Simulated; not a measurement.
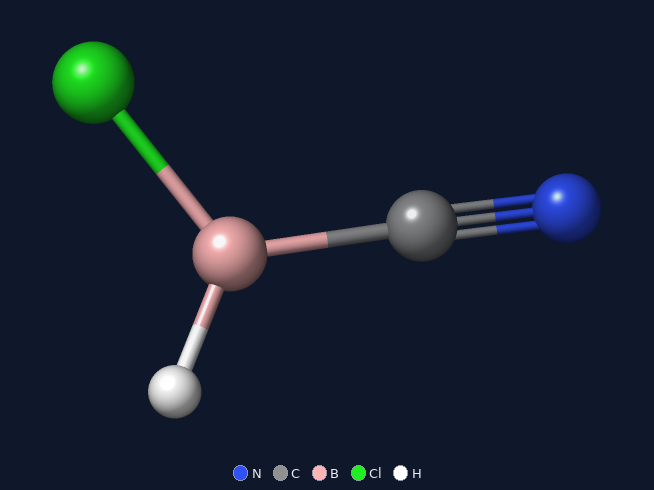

The computed structure is the end point of a PBE0-D4/def2-TZVP optimisation.

What does the picture show?

Formula CHBClN. As SMILES it reads `N#CBCl`. Among its groups: nitrile, B–H bond. This geometry has Cs symmetry. All atoms lie on one plane. Coordination: 1 C linear; 1 B trigonal planar.

More results for the same structure follow; atom numbers are the same in all pictures, views and colours differ.

### Levels of theory compared

Program: an electronic-structure code.

Compare HOMO energy (eV) at these levels: B3LYP-D4/def2-TZVPP; B97M-V/def2-TZVPP; BLYP-D4/def2-TZVPP; CAM-B3LYP-D4/def2-TZVPP; PBE-D4/def2-TZVPP; PBE0-D4/def2-SVP; revPBE-D4/def2-TZVPP; ωB97M-V/def2-SVP.

| level | HOMO energy (eV) |
| --- | --- |
| B3LYP-D4/def2-TZVPP | −9.42 |
| B97M-V/def2-TZVPP | −8.64 |
| BLYP-D4/def2-TZVPP | −8.09 |
| CAM-B3LYP-D4/def2-TZVPP | −11.11 |
| PBE-D4/def2-TZVPP | −8.22 |
| PBE0-D4/def2-SVP | −9.55 |
| revPBE-D4/def2-TZVPP | −8.17 |
| ωB97M-V/def2-SVP | −11.81 |

### Vibrations

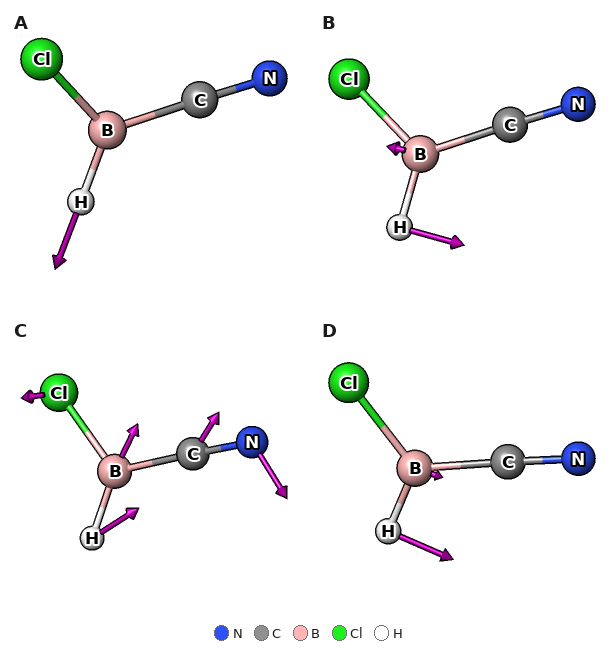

4 normal modes of one molecule or complex, as arrows. Harmonic vibrations computed with RKS PBE0-D4/def2-TZVP at a stationary point of the same level.

Match the panels to the wavenumbers 172 cm⁻¹, 936 cm⁻¹, 1146 cm⁻¹, 2702 cm⁻¹.

A: 2702 cm⁻¹, B–H stretching
B: 1146 cm⁻¹
C: 172 cm⁻¹
D: 936 cm⁻¹

### Charges

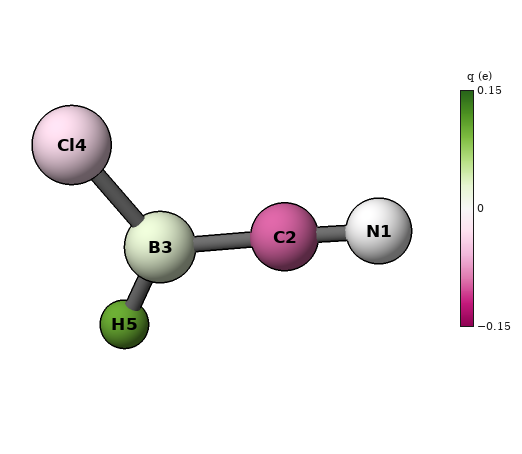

Atoms are coloured by their Mulliken charges. Method: RKS ωB97M-V/def2-TZVPP.

Which atom carries the highest charge (most positive or least negative)?

H5 (0.10 e).

And the lowest?

C2 (−0.10 e).

List the Mulliken charges.

```csv
atom,value (e)
N1,0.00
C2,−0.10
B3,0.03
Cl4,−0.03
H5,0.10
```

Mulliken values depend strongly on the basis set and can even reverse the polarity of a bond.

Time and hardware: 11 timed runs behind this (inputs of 5 atoms) took 0.55 to 28 s of wall time each (median 1.5 s), on 2 threads (processor not recorded). Of these: PBE0-D4/def2-SVP single point, 0.55 s; BLYP-D4/def2-TZVPP single point, 0.9 s; CAM-B3LYP-D4/def2-TZVPP single point, 1.3 s; wB97M-V/def2-SVP single point, 1.9 s; wB97M-V/def2-TZVPP single point, 3.6 s; PBE0-D4/def2-TZVP vibrational analysis, 28 s. The times give a sense of scale, and aren't a controlled comparison. The program was a development build.
